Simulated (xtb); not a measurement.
**BSiH3BrOF: energy and gradient calculation**

The run: energy and gradient calculation of BSiH3BrOF, SMILES O[SiH2]B(F)Br. Method and program: GFN1-xTB (xtb 6.7.1).

The geometry comes from this level: PBE0-D4/def2-TZVP.

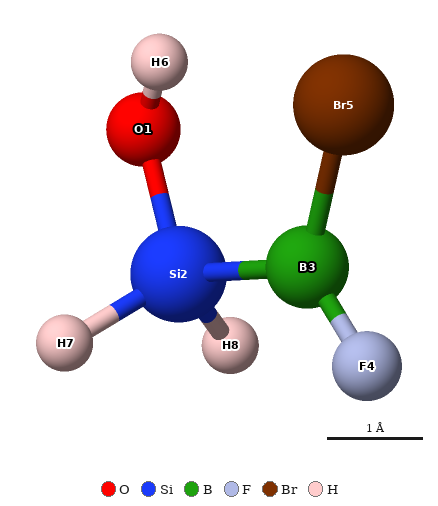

The input geometry (ball-and-stick view, seen at a tilt; atoms are numbered from 1 in the order of the input). Bond lengths as drawn: B–Br 1.93 Å, B–F 1.31 Å, B–Si 2.03 Å, H–O 0.96 Å, H–Si 1.48 to 1.49 Å and O–Si 1.65 Å.

### The input (mol.xyz)
```
8
BBrFH3OSi
O      0.05920000     0.30050000     1.75800000
Si     0.62120000    -0.45840000     0.40980000
B     -0.51320000     0.04600000    -1.19750000
F     -0.43470000    -0.53160000    -2.37240000
Br    -1.77940000     1.49690000    -1.02490000
H     -0.46840000     1.08930000     1.61490000
H      2.02990000    -0.07690000     0.10580000
H      0.57750000    -1.92280000     0.65040000
```

Command:
```bash
xtb --gfn 1 --grad -P 1 -- mol.xyz | tee run.log
```

### Log
```
* xtb version 6.7.1
   ID    Z sym.   atoms
    1    8 O      1
    2   14 Si     2
    3    5 B      3
    4    9 F      4
    5   35 Br     5
    6    1 H      6-8

           -------------------------------------------------
          |                Calculation Setup                |
           -------------------------------------------------

          program call               : xtb --gfn 1 --grad -P 1 -- mol.xyz
          coordinate file            : mol.xyz
          omp threads                :                     1

           -------------------------------------------------
          |                 G F N 1 - x T B                 |
           -------------------------------------------------

      * Hamiltonian:
        H0-scaling (s, p, d)           1.850000    2.250000    2.000000
        zeta-weighting                 0.000000
      * Dispersion:
        s8                             2.400000
        a1                             0.630000
        a2                             5.000000
        s9                             0.000000
      * Repulsion:
        kExp                           1.500000
        rExp                           1.000000
      * Coulomb:
        alpha                          2.000000
        third order                    atomic
        anisotropic                    false
      * Halogen bond correction:
        rad-scale                      1.300000
        damping                        0.440000

          ...................................................
          :                      SETUP                      :
          :.................................................:
          :  # basis functions                  38          :
          :  # atomic orbitals                  36          :
          :  # shells                           18          :
          :  # electrons                        30          :
          :  # halogen bonds                     1          :
          :  max. iterations                   250          :
          :  Hamiltonian                  GFN1-xTB          :
          :  restarted?                      false          :
          :  GBSA solvation                  false          :
          :  PC potential                    false          :
          :  electronic temp.          300.0000000     K    :
          :  accuracy                    1.0000000          :
          :  -> integral cutoff          0.2500000E+02      :
          :  -> integral neglect         0.1000000E-07      :
          :  -> SCF convergence          0.1000000E-05 Eh   :
          :  -> wf. convergence          0.2000000E-04 e    :
          :  Broyden damping             0.4000000          :
          :  net charge                          0          :
          :  unpaired electrons                  0          :
          ...................................................

 iter      E             dE          RMSdq      gap      omega  full diag
   1    -18.7819931 -0.187820E+02  0.664E+00    3.96       0.0  T
   2    -18.8356423 -0.536492E-01  0.391E+00    3.36       1.0  T
   3    -18.8329384  0.270394E-02  0.130E+00    3.57       1.0  T
   4    -18.8398124 -0.687402E-02  0.411E-01    3.38       1.0  T
   5    -18.8409345 -0.112215E-02  0.916E-02    3.48       1.0  T
   6    -18.8410181 -0.836162E-04  0.147E-02    3.46       2.4  T
   7    -18.8410194 -0.128307E-05  0.247E-03    3.47      14.3  T
   8    -18.8410194 -0.678513E-08  0.962E-04    3.47      36.7  T
   9    -18.8410194 -0.412032E-08  0.192E-04    3.47     184.3  T
  10    -18.8410194 -0.544485E-09  0.533E-05    3.47     663.8  T

   *** convergence criteria satisfied after 10 iterations ***

         #    Occupation            Energy/Eh            Energy/eV
      -------------------------------------------------------------
         1        2.0000           -0.8529461             -23.2098
       ...           ...                  ...                  ...
         9        2.0000           -0.5613052             -15.2739
        10        2.0000           -0.5358038             -14.5800
        11        2.0000           -0.5072728             -13.8036
        12        2.0000           -0.4614113             -12.5556
        13        2.0000           -0.4509638             -12.2713
        14        2.0000           -0.4480646             -12.1925
        15        2.0000           -0.4129341             -11.2365 (HOMO)
        16                         -0.2855710              -7.7708 (LUMO)
        17                         -0.1965464              -5.3483
        18                         -0.1823564              -4.9622
        19                         -0.1477485              -4.0204
        20                         -0.1186654              -3.2291
       ...                                ...                  ...
        36                          1.2968698              35.2896
      -------------------------------------------------------------
                  HL-Gap            0.1273631 Eh            3.4657 eV
             Fermi-level           -0.3492525 Eh           -9.5036 eV

 SCC (total)                   0 d,  0 h,  0 min,  0.005 sec
 SCC setup                      ...        0 min,  0.000 sec (  1.144%)
 Dispersion                     ...        0 min,  0.000 sec (  0.488%)
 classical contributions        ...        0 min,  0.000 sec (  0.277%)
 integral evaluation            ...        0 min,  0.001 sec ( 23.222%)
 iterations                     ...        0 min,  0.002 sec ( 32.953%)
 molecular gradient             ...        0 min,  0.002 sec ( 40.207%)
 printout                       ...        0 min,  0.000 sec (  1.542%)

         :::::::::::::::::::::::::::::::::::::::::::::::::::::
         ::                     SUMMARY                     ::
         :::::::::::::::::::::::::::::::::::::::::::::::::::::
         :: total energy             -18.750357538578 Eh    ::
         :: gradient norm              0.058714738862 Eh/a0 ::
         :: HOMO-LUMO gap              3.465726608737 eV    ::
         ::.................................................::
         :: SCC energy               -18.841019435782 Eh    ::
         :: -> electrostatic           0.055389246462 Eh    ::
         :: repulsion energy           0.093402350304 Eh    ::
         :: dispersion energy         -0.002740241435 Eh    ::
         :: halogen bond corr.        -0.000000211664 Eh    ::
         :: add. restraining           0.000000000000 Eh    ::
         :: total charge              -0.000000000000 e     ::
         :::::::::::::::::::::::::::::::::::::::::::::::::::::

           -------------------------------------------------
          |                Property Printout                |
           -------------------------------------------------

    * Orbital Energies and Occupations

         #    Occupation            Energy/Eh            Energy/eV
      -------------------------------------------------------------
         1        2.0000           -0.8529461             -23.2098
       ...           ...                  ...                  ...
         3        2.0000           -0.7120333             -19.3754
         4        2.0000           -0.6489173             -17.6579
         5        2.0000           -0.6091631             -16.5762
         6        2.0000           -0.5893353             -16.0366
         7        2.0000           -0.5624219             -15.3043
         8        2.0000           -0.5618031             -15.2874
         9        2.0000           -0.5613052             -15.2739
        10        2.0000           -0.5358038             -14.5800
        11        2.0000           -0.5072728             -13.8036
        12        2.0000           -0.4614113             -12.5556
        13        2.0000           -0.4509638             -12.2713
        14        2.0000           -0.4480646             -12.1925
        15        2.0000           -0.4129341             -11.2365 (HOMO)
        16                         -0.2855710              -7.7708 (LUMO)
        17                         -0.1965464              -5.3483
        18                         -0.1823564              -4.9622
        19                         -0.1477485              -4.0204
        20                         -0.1186654              -3.2291
        21                         -0.1072095              -2.9173
        22                         -0.0900713              -2.4510
        23                         -0.0834067              -2.2696
        24                         -0.0815909              -2.2202
        25                         -0.0571313              -1.5546
        26                         -0.0468585              -1.2751
       ...                                ...                  ...
        36                          1.2968698              35.2896
      -------------------------------------------------------------
                  HL-Gap            0.1273631 Eh            3.4657 eV
             Fermi-level           -0.3492525 Eh           -9.5036 eV

  Mulliken/CM5 charges         n(s)   n(p)   n(d)
     1O    -0.50840 -0.68374   1.660  4.849  0.000
     2Si    0.31498  0.16378   1.221  1.727  0.737
     3B     0.36452  0.19691   1.033  1.602  0.000
     4F    -0.28242 -0.22939   1.799  5.484  0.000
     5Br   -0.12401 -0.03198   1.936  5.203 -0.014
     6H     0.36938  0.55086   0.631  0.000  0.000
     7H    -0.07215  0.01091   1.072  0.000  0.000
     8H    -0.06189  0.02265   1.062  0.000  0.000

Wiberg/Mayer (AO) data.
largest (>0.10) Wiberg bond orders for each atom

 ---------------------------------------------------------------------------
     #   Z sym  total        # sym  WBO       # sym  WBO       # sym  WBO
 ---------------------------------------------------------------------------
     1   8 O    2.247 --     2 Si   1.397     6 H    0.819
     2  14 Si   4.344 --     1 O    1.397     8 H    0.927     7 H    0.925
                             3 B    0.921     5 Br   0.102
     3   5 B    3.130 --     5 Br   1.075     4 F    1.065     2 Si   0.921
     4   9 F    1.164 --     3 B    1.065
     5  35 Br   1.263 --     3 B    1.075     2 Si   0.102
     6   1 H    0.877 --     1 O    0.819
     7   1 H    0.991 --     2 Si   0.925
     8   1 H    0.992 --     2 Si   0.927
 ---------------------------------------------------------------------------

Topologies differ in total number of bonds
Writing topology from bond orders to xtbtopo.mol

 dipole moment from electron density (au)
     X       Y       Z
  -0.1287   0.4836   0.1330  total (Debye):    1.316

           -------------------------------------------------
          | TOTAL ENERGY              -18.750357538578 Eh   |
          | GRADIENT NORM               0.058714738862 Eh/α |
          | HOMO-LUMO GAP               3.465726608737 eV   |
           -------------------------------------------------

------------------------------------------------------------------------
------------------------------------------------------------------------
 total:
 *  cpu-time:     0 d,  0 h,  0 min,  0.009 sec
 * ratio c/w:     1.000 speedup
 SCF:
 *  cpu-time:     0 d,  0 h,  0 min,  0.005 sec
 * ratio c/w:     1.000 speedup
```

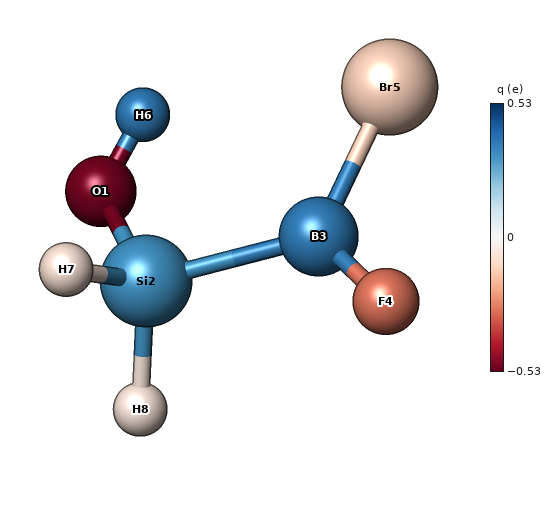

Mulliken charges, as the colour of each atom (ball-and-stick view, seen at a tilt; atoms are numbered from 1 in the order of the input). By element: O −0.51, Si +0.31, B +0.36, F −0.28, Br −0.12 and H −0.07 to +0.37 e.

### Results in brief

- outcome: converged
- electrons treated: 30
- total energy: −18.750358 hartree
- dispersion energy: −0.002740 hartree
- basis functions: 38
- largest force: 1.906 eV/Å
- HOMO: −11.24 eV
- LUMO: −7.77 eV
- dipole moment: 1.32 D
- hardware: 1 thread of AMD EPYC (Zen 5), 16 GiB of memory available, shared host
- peak memory: 0.07 GiB
